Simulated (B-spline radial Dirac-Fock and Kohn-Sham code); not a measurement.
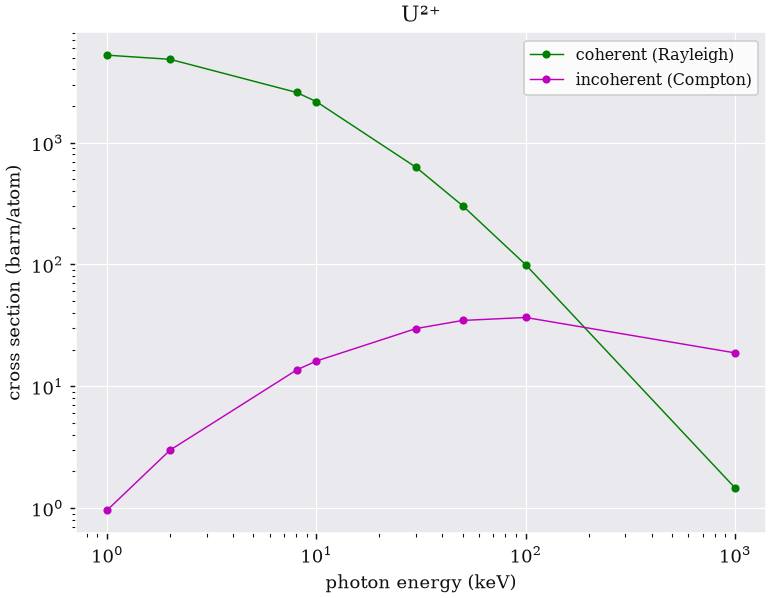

Coherent and incoherent photon scattering cross sections against photon energy, computed at the marked points and joined by straight lines. Species: U²⁺, configuration [Rn] 5f4. The calculation used Thomson × f² and Klein–Nishina × S on Dirac–Fock densities, without anomalous dispersion (a B-spline radial code).

### What are the two cross sections at 50.00 keV?

Coherent 304 b, incoherent 34.7 b.

### Where does Compton scattering overtake Rayleigh scattering?

Between 100 keV and 1.00 MeV.
